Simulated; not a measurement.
# Simulated STM of Pb(111)-(2x2)-Cl, bridge site, part 3 of 3

What would an STM show on Pb(111)-(2x2)-Cl, bridge site at several biases?

Plane-wave DFT, PBE, built-in PAW (the session's first sound run).

So far, work function, upper face (eV): step 2 (relaxing the slab) 5.20; step 3 (band densities for the images) 5.21.

### Step 4. Another functional: hamiltonian.xc = "rpbe"

This step: plane-wave DFT, RPBE, built-in PAW; Tersoff-Hamann images, but for the change named below.

The geometry is kept and the functional is RPBE; other changes against the main runs: but for the change named below files.

File input.yaml:

```yaml
crystal:
  lattice:
    - [7.0003571337, 0.0, 0.0]
    - [3.5001785669, 6.0624871134, 0.0]
    - [0.0, 0.0, 27.3994673425]
  atoms:
    - { symbol: Pb, position: [0.0, 0.0, 0.3102250089] }
    - { symbol: Pb, position: [0.0, 0.5, 0.3102250089] }
    - { symbol: Pb, position: [0.5, 0.0, 0.3102250089] }
    - { symbol: Pb, position: [0.5, 0.5, 0.3102250089] }
    - { symbol: Pb, position: [0.166666665, 0.16666667, 0.4145293662] }
    - { symbol: Pb, position: [0.166666665, 0.66666667, 0.4145293662] }
    - { symbol: Pb, position: [0.666666665, 0.16666667, 0.4145293662] }
    - { symbol: Pb, position: [0.666666665, 0.66666667, 0.4145293662] }
    - { symbol: Pb, position: [0.3372939969, 0.3342560464, 0.5236088252] }
    - { symbol: Pb, position: [0.331308963, 0.8373820741, 0.5257321439] }
    - { symbol: Pb, position: [0.8284499566, 0.3342560464, 0.5236088252] }
    - { symbol: Pb, position: [0.8375230682, 0.8249538637, 0.5213379426] }
    - { symbol: Pb, position: [0.0018581289, -0.0045841354, 0.6336191102] }
    - { symbol: Pb, position: [-0.0011691531, 0.5023383061, 0.6256625658] }
    - { symbol: Pb, position: [0.5027260065, -0.0045841354, 0.6336191102] }
    - { symbol: Pb, position: [0.5044308462, 0.4911383076, 0.6280045148] }
    - { symbol: Cl, position: [0.2481973946, 0.0036052109, 0.715787568] }
kpoints:
  mp_grid: { grid: [12, 12, 1] }
hamiltonian:
  xc: rpbe
scf:
  occupations: { method: fermi_dirac, width: 0.05 }
  convergence: { dr2_threshold: 1.0e-09 }
  n_extra_bands: 33
efield:
  axis: 3
  dipole_correction: true
  ramp_position: 0.97
  ramp_width: 0.06
output:
  band_densities: [{ e_range: [-1.0, 0] }, { e_range: [0, 1.0] }]
  write_potential: true
  write_density: true
  volumetric_format: npy
```

On the command line:

```console
> dft run input.yaml --threads 4 --pin off --max-ram 12288MiB --backend cpu --events-out ev --progress --plain --runs-dir out
```

Numbers of over 12 decimals in the logs are rounded to 6 here.

Output:

```text
[...]
Crystal: 17 atoms, lattice volume = 1162.822 Å³
Basis set: ecut = 420 eV, 22765 PW (Γ)
Bands: 149, of which v1, the nominal top of the filled ones, is band 116 counted from 1 (115 counted from 0)
Symmetry: 2 space group operations
[...]
k-points: 43 of 144 (time reversal used)
[...]
SCF iter   1: F=—  HF=-191830.311350 eV  |F-HF|=—  |Δ(HF+E_count)|=         —  Δρ=1.77e-3  dr2=3.26e-1  ethr=1.77e-3  p=-0.273 e·Å  D=-4.25e-2 V/Å  ΔV_dip=1.16 eV  dr2_dipole=1.90e-1  V_vac-E_F(+/−)=4.77/3.60 eV  ⟨swp⟩=6.8  Hψ=25978  notcnv=0  defer=498
[...]
SCF iter  10: F=-191830.295072 eV  HF=-191830.295072 eV  |F-HF|=2.91e-10  |Δ(HF+E_count)|=  6.11e-10  Δρ=1.14e-7  dr2=2.51e-10  ethr=1.00e-12  p=-0.337 e·Å  D=-5.25e-2 V/Å  ΔV_dip=1.44 eV  dr2_dipole=9.73e-12  V_vac-E_F(+/−)=5.09/3.65 eV  ⟨swp⟩=14.6  Hψ=33651  notcnv=0
SCF 1 converged in 10 iterations: F = -191830.295072 eV  dr2 = 2.51e-10
[...]
SCF converged after 10 iterations
Free energy (F): -191830.295072 eV
[...]
Internal energy: -191830.223715 eV  (E = F + TS)
E sigma→0 (E₀):  -191830.259394 eV
Entropy (-TS):   -0.071356 eV (-4.197 meV/atom)
Fermi energy:    2.268356 eV
Dipole field:    D = -0.052478 V/Å  (p = -0.337230 e·Å, saw-weighted, corrected)
Work function:   Φ+ = 5.0925 eV   Φ− = 3.6546 eV
[...]
--- Band table (eV; the first three rows and the last of 43) ---
  k-point 0: bands = [... 112 lower, 0.3883, 1.1824, 3.0330, 3.1454, 3.2171, 3.3172, 3.4541, 3.4810, ... 29 higher]
  k-point 1: bands = [... 112 lower, 0.5053, 1.2138, 2.7222, 2.9821, 3.0697, 3.3662, 3.6144, 3.6257, ... 29 higher]
  k-point 2: bands = [... 112 lower, 0.9157, 1.3160, 2.2593, 2.7630, 2.8497, 3.4336, 3.6779, 3.7684, ... 29 higher]
  k-point 42: bands = [... 112 lower, 1.5473, 1.7488, 1.9274, 2.1058, 2.2386, 2.6117, 2.6554, 3.0281, ... 29 higher]
--- Band densities, each state counted as filled ---
  window                                       electrons  max residual (eV)  cut levels
  e_range: [-1, 0]                              9.583333             3.1e-6           0
  e_range: [0, 1]                               8.486111             7.2e-5           0
```

The job ended after 3 min (4 threads of AMD EPYC 9R14 (Zen 4), shared host; peak memory 8.8 GiB).

Numbers from this step:

| Quantity | Value |
| --- | --- |
| energy at zero smearing | -191830.2594 eV |
| work function, upper face | 5.092 eV |
| work function, lower face | 3.655 eV |
| dipole along the normal | -0.3372 e·Å |
| decay constant at -1 V | 1.316 Å⁻¹ |
| decay constant at +1 V | 1.240 Å⁻¹ |
| step between the vacuum levels | 1.438 eV |

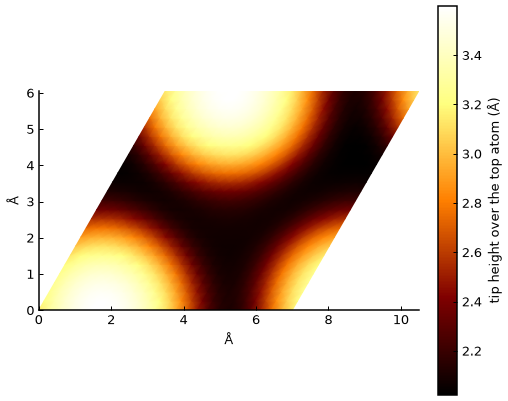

Tip height over the top atom over a1 and a2. Constant current at the density 8.969e-06 e/Å^3, sample bias -1 V. The cell is repeated, with its origin at the lower left corner.

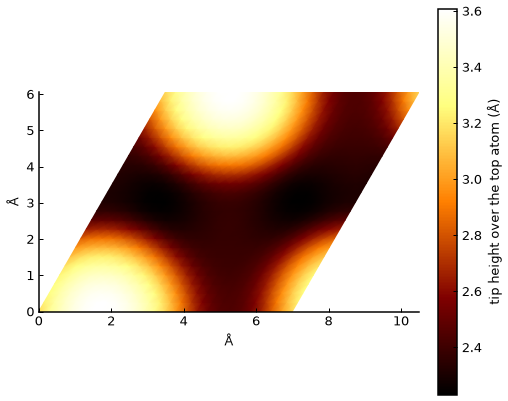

Tip height over the top atom over a1 and a2. Constant current at the density 5.958e-06 e/Å^3, sample bias +1 V. The cell is repeated, with its origin at the lower left corner.

The work function comes to 5.09 eV, -0.11 eV from the first level.

### Step 5. Another functional: hamiltonian.xc = "r2scan"

This step: plane-wave DFT, r2SCAN, built-in PAW; Tersoff-Hamann images, but for the change named below.

The geometry is kept and the functional is r2SCAN; other changes against the main runs: but for the change named below files and cutoff 420 → 500.

Changes to input.yaml since step 4:

```diff
@@ -26,3 +26,3 @@
 hamiltonian:
-  xc: rpbe
+  xc: r2scan
 scf:
```

Output:

```text
[...]
Crystal: 17 atoms, lattice volume = 1162.822 Å³
Basis set: ecut = 500 eV, 29517 PW (Γ), exchange–correlation on 216×216×800 points (64 copies of the dense FFT grid, shifted against one another)
Bands: 149, of which v1, the nominal top of the filled ones, is band 116 counted from 1 (115 counted from 0)
Symmetry: 2 space group operations
[...]
k-points: 43 of 144 (time reversal used)
[...]
SCF iter   1: F=—  HF=-191817.342815 eV  |F-HF|=—  |Δ(HF+E_count)|=         —  Δρ=4.51e-3  dr2=4.11e-1  dr2_τ=1.44e-2  ethr=1.77e-3  p=-0.273 e·Å  D=-4.25e-2 V/Å  ΔV_dip=1.16 eV  dr2_dipole=1.59e-1  V_vac-E_F(+/−)=4.98/3.81 eV  ⟨swp⟩=6.5  Hψ=25517  notcnv=0  defer=546
[...]
SCF iter  11: F=-191817.326351 eV  HF=-191817.326351 eV  |F-HF|=3.20e-10  |Δ(HF+E_count)|=  4.07e-10  Δρ=1.29e-7  dr2=3.03e-10  dr2_τ=1.03e-11  ethr=1.00e-12  p=-0.340 e·Å  D=-5.29e-2 V/Å  ΔV_dip=1.45 eV  dr2_dipole=7.46e-12  V_vac-E_F(+/−)=5.31/3.86 eV  ⟨swp⟩=4.3  Hψ=18553  notcnv=0
SCF 1 converged in 11 iterations: F = -191817.326351 eV  dr2 = 3.03e-10
[...]
WARN: The input density's exchange-correlation potential varies sharply where the density is thin. Do not read a vacuum level from v_tot or v_xc, or from such a field of the output density. On a cell that repeats whose density bears no net charge and no dipole along the vacuum's axis use v_es (v_loc + v_h of the components); under efield.dipole_correction with no amplitude use v_es + v_field, which holds any external [...]
SCF converged after 11 iterations
Free energy (F): -191817.326351 eV
[...]
Internal energy: -191817.257990 eV  (E = F + TS)
E sigma→0 (E₀):  -191817.292171 eV
Entropy (-TS):   -0.068361 eV (-4.021 meV/atom)
Fermi energy:    2.055228 eV
Dipole field:    D = -0.052889 V/Å  (p = -0.339870 e·Å, saw-weighted, corrected)
Work function:   Φ+ = 5.3123 eV   Φ− = 3.8632 eV
[...]
--- Band table (eV; the first three rows and the last of 43) ---
  k-point 0: bands = [... 112 lower, 0.0556, 0.9200, 2.8309, 2.9695, 3.0433, 3.2043, 3.2831, 3.3142, ... 29 higher]
  k-point 1: bands = [... 112 lower, 0.1833, 0.9527, 2.5220, 2.7926, 2.8905, 3.2689, 3.4444, 3.4595, ... 29 higher]
  k-point 2: bands = [... 112 lower, 0.6298, 1.0597, 2.0457, 2.5613, 2.6580, 3.3422, 3.5136, 3.6003, ... 29 higher]
  k-point 42: bands = [... 112 lower, 1.2715, 1.5132, 1.6985, 1.8830, 2.0163, 2.4458, 2.4969, 2.8412, ... 29 higher]
--- Band densities, each state counted as filled ---
  window                                       electrons  max residual (eV)  cut levels
  e_range: [-1, 0]                              9.111111             4.6e-6           0
  e_range: [0, 1]                               7.986111             5.0e-4           0
```

The job ended after 4.7 min (4 threads; peak memory 10 GiB; 19 min of CPU time).

Numbers from this step:

```
energy at zero smearing        : -191817.2922 eV
work function, upper face      : 5.312 eV
work function, lower face      : 3.863 eV
dipole along the normal        : -0.3399 e·Å
decay constant at -1 V         : 1.360 Å⁻¹
decay constant at +1 V         : 1.286 Å⁻¹
step between the vacuum levels : 1.449 eV
```

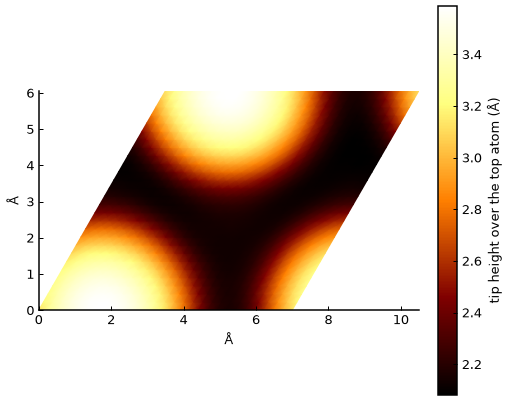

Tip height over the top atom over a1 and a2. Constant current at the density 5.008e-06 e/Å^3, sample bias -1 V. The cell is repeated, with its origin at the lower left corner.

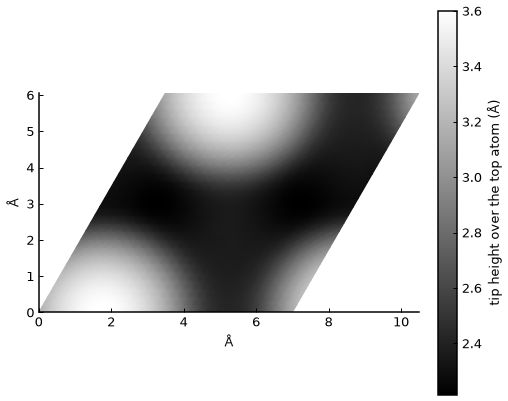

Tip height over the top atom over a1 and a2. Constant current at the density 3.594e-06 e/Å^3, sample bias +1 V. The cell is repeated, with its origin at the lower left corner.

The work function comes to 5.31 eV, +0.10 eV from the first level.

### Step 6. A changed input

This step: plane-wave DFT, PBE, built-in PAW; Tersoff-Hamann images.

A run with a changed input: it repeats the earlier run that gave the images with kpoints.mp_grid.grid from [12, 12, 1] to [3, 3, 1]; its output block differs too.

Changes to input.yaml since step 5:

```diff
@@ -24,5 +24,5 @@
 kpoints:
-  mp_grid: { grid: [12, 12, 1] }
+  mp_grid: { grid: [3, 3, 1] }
 hamiltonian:
-  xc: r2scan
+  xc: pbe
 scf:
```

Output:

```text
[...]
Crystal: 17 atoms, lattice volume = 1162.822 Å³
Basis set: ecut = 420 eV, 22765 PW (Γ)
Bands: 149, of which v1, the nominal top of the filled ones, is band 116 counted from 1 (115 counted from 0)
Symmetry: 2 space group operations
[...]
k-points: 4 of 9 (time reversal used)
[...]
SCF iter   1: F=—  HF=-191581.848934 eV  |F-HF|=—  |Δ(HF+E_count)|=         —  Δρ=1.68e-3  dr2=3.89e-1  ethr=1.77e-3  p=-0.273 e·Å  D=-4.25e-2 V/Å  ΔV_dip=1.16 eV  dr2_dipole=1.97e-1  V_vac-E_F(+/−)=4.84/3.68 eV  ⟨swp⟩=7.0  Hψ=2415  notcnv=0  defer=42
[...]
SCF iter  10: F=-191581.823533 eV  HF=-191581.823533 eV  |F-HF|=1.46e-10  |Δ(HF+E_count)|=   1.16e-9  Δρ=1.82e-7  dr2=6.58e-10  ethr=1.00e-12  p=-0.322 e·Å  D=-5.00e-2 V/Å  ΔV_dip=1.37 eV  dr2_dipole=1.75e-11  V_vac-E_F(+/−)=5.19/3.82 eV  ⟨swp⟩=14.0  Hψ=3860  notcnv=0
SCF 1 converged in 10 iterations: F = -191581.823533 eV  dr2 = 6.58e-10
[...]
SCF converged after 10 iterations
Free energy (F): -191581.823533 eV
[...]
Internal energy: -191581.703711 eV  (E = F + TS)
E sigma→0 (E₀):  -191581.763622 eV
Entropy (-TS):   -0.119822 eV (-7.048 meV/atom)
Fermi energy:    2.158449 eV
Dipole field:    D = -0.050040 V/Å  (p = -0.321567 e·Å, saw-weighted, corrected)
Work function:   Φ+ = 5.1945 eV   Φ− = 3.8235 eV
[...]
--- Band table (eV) ---
  k-point 0: bands = [... 112 lower, 0.2388, 1.0305, 2.8745, 2.9948, 3.0682, 3.1601, 3.2944, 3.3172, ... 29 higher]
  k-point 1: bands = [... 112 lower, 1.3774, 1.7354, 2.0987, 2.1340, 2.2580, 2.7601, 2.7746, 2.9968, ... 29 higher]
  k-point 2: bands = [... 112 lower, 1.2710, 1.7134, 2.0680, 2.1025, 2.2551, 2.7290, 2.8323, 3.0028, ... 29 higher]
  k-point 3: bands = [... 112 lower, 1.7821, 1.8588, 2.0649, 2.0784, 2.2907, 2.4899, 2.5555, 2.6130, ... 29 higher]
--- Band densities, each state counted as filled ---
  window                                       electrons  max residual (eV)  cut levels
  e_range: [-1, 0]                              8.888889             5.4e-7           0
  e_range: [0, 1]                              10.444444             6.5e-5           0
```

The job ended after 19 s (4 threads; peak memory 3.1 GiB; 65 s of CPU time).

```csv
quantity,this run,earlier run,difference
"work function, upper face (eV)",5.195,5.207,-0.013
"work function, lower face (eV)",3.823,3.800,0.023
dipole along the normal (e·Å),-0.3216,-0.3301,0.0085
decay constant at -1 V (Å⁻¹),1.334,1.330,0.0034
"corrugation at -1 V, setpoint from 3 Å (Å)",1.557,1.604,-0.047
decay constant at +1 V (Å⁻¹),1.280,1.256,0.024
"corrugation at +1 V, setpoint from 3 Å (Å)",1.392,1.402,-0.0097
```

What moves beyond 0.01 in its unit (for the dipole 0.5 % and 5e-5 e·Å, for corrugations under 0.1 Å a tenth of their size): dipole along the normal (+0.00851 e·Å), corrugation at -1 V, setpoint from 3 Å (-0.047 Å), decay constant at +1 V (+0.0242 Å⁻¹), work function, lower face (+0.0233 eV) and work function, upper face (-0.013 eV).

The change shows in the results, which are not taken further.

### Step 7. A changed input

An input spoilt on purpose, to show how the run answers: it repeats the earlier run that gave the images with efield.axis from 3 to 1, and scf.max_iter set to 75; its output block differs too.

Changes to input.yaml since step 6:

```diff
@@ -24,3 +24,3 @@
 kpoints:
-  mp_grid: { grid: [3, 3, 1] }
+  mp_grid: { grid: [12, 12, 1] }
 hamiltonian:
@@ -31,4 +31,5 @@
   n_extra_bands: 33
+  max_iter: 75
 efield:
-  axis: 3
+  axis: 1
   dipole_correction: true
```

Output:

```text
scf.n_extra_bands = 33 over 116 filled bands (N_el = 231.0): the run solves 149 bands
Engine: dft, x86_64-unknown-linux-gnu
Pseudopotentials: kind: paw
Pseudopotential: Pb, paw, valence charge 14, recommended cutoff 420 eV (normal), Pb.paw
Pseudopotential: Cl, paw, valence charge 7, recommended cutoff 420 eV (normal), Cl.paw
Functional definition: PBE
  parameter kappa = 0.804
  parameter beta = 0.066725
  exchange = pbe_x(kappa = kappa, mu = beta*pi^2/3)
  correlation = pbe_c(beta = beta)
Crystal: 17 atoms, lattice volume = 1162.822 Å³
Basis set: ecut = 420 eV, 22765 PW (Γ)
Bands: 149, of which v1, the nominal top of the filled ones, is band 116 counted from 1 (115 counted from 0)
Symmetry: 1 space group operations
k-points: 74 of 144 (time reversal used)
Non-local potential: Pb, projectors of the file, l = 0: 2, l = 1: 2, l = 2: 2, l = 3: 2
Non-local potential: Cl, projectors of the file, l = 0: 2, l = 1: 2, l = 2: 2
PAW form: soft (Blöchl's): semilocal exchange-correlation on the pseudo side does not see the compensation charge
PAW one-centre angular grid: Pb, 590 points (default); XC on 64 Gauss nodes
PAW one-centre angular grid: Cl, 110 points (default); XC on 64 Gauss nodes
Initial density: superposition of atomic densities (neutral atoms: chi_scale 0, normalization atom), corrected by the library's trained network
Initial wavefunctions: pseudopotential atomic-orbital guess
Functional: x = pbe(κ = 0.804, μ = 0.219515), c = pbe(β = 0.066725)
Error: efield: ion 0 (Pb) at fractional coordinate 0.0000 along the field axis lies inside the sawtooth ramp with 2 of the planes that the density is read on at each end, [0.9283, 0.0717] — the ramp must sit in vacuum (an ion there feels the fictitious reversed slope); set or move the ramp (efield.ramp_position / ramp_width) or move the geometry
```

Wall time 1.2 s (4 threads); peak memory 4.5 GiB.

The program refused the input before any cycle.

The program's message: “Error: efield: ion 0 (Pb) at fractional coordinate 0.0000 along the field axis lies inside the sawtooth ramp with 2 of the planes that the density is read on at each end, [0.9283, 0.0717] — the ramp m …”

The fault put into the input: the field along an axis without vacuum.

### Step 8. Summary of results

| Property | Result |
| --- | --- |
| work function | 5.21 eV |
| filled states, sample bias -0.3 V, setpoint the mean density at 3 Å | corrugation 1.9 Å, highest over Cl |
| filled states, sample bias -0.3 V, setpoint the mean density at 5 Å | corrugation 1.4 Å, highest over Cl |
| filled states, sample bias -1 V, setpoint the mean density at 3 Å | corrugation 1.6 Å, highest over Cl |
| filled states, sample bias -1 V, setpoint the mean density at 5 Å | corrugation 1.2 Å, highest over Cl |
| filled states, sample bias -2 V, setpoint the mean density at 3 Å | corrugation 1.6 Å, highest over Cl |
| filled states, sample bias -2 V, setpoint the mean density at 5 Å | corrugation 1.1 Å, highest over Cl |
| empty states, sample bias +0.3 V, setpoint the mean density at 3 Å | corrugation 1.9 Å, highest over Cl |
| empty states, sample bias +0.3 V, setpoint the mean density at 5 Å | corrugation 1.4 Å, highest over Cl |
| empty states, sample bias +1 V, setpoint the mean density at 3 Å | corrugation 1.4 Å, highest over Cl |
| empty states, sample bias +1 V, setpoint the mean density at 5 Å | corrugation 1.0 Å, highest over Cl |
| empty states, sample bias +2 V, setpoint the mean density at 3 Å | corrugation 1.1 Å, highest over Cl |
| empty states, sample bias +2 V, setpoint the mean density at 5 Å | corrugation 0.72 Å, highest over Cl |

What this shows: The bright spots lie over Cl in the filled states and over Cl in the empty states, with corrugations from 0.72 to 1.9 Å. Between 3 and 5 Å the density falls as exp(−2κz) with κ from 1.07 to 1.37 Å⁻¹, so the current drops by a factor of 8.6 to 15 per ångström. The Tersoff-Hamann model takes an s-wave tip and leaves out forces between tip and sample. The in-plane cell was held at the value typed in, not relaxed. Spin-orbit coupling is left out, which matters for the bands of elements this heavy.

[Logs are printed without paths, hosts, clocks, repeated set-up lines and the standing remarks that a program may print on its own settings, such as how far it seeks lower states.]

[Hosts, paths, dates, database ids (printed as entryN), source tags and the programs' standing remarks are cut or masked in the printed files.]
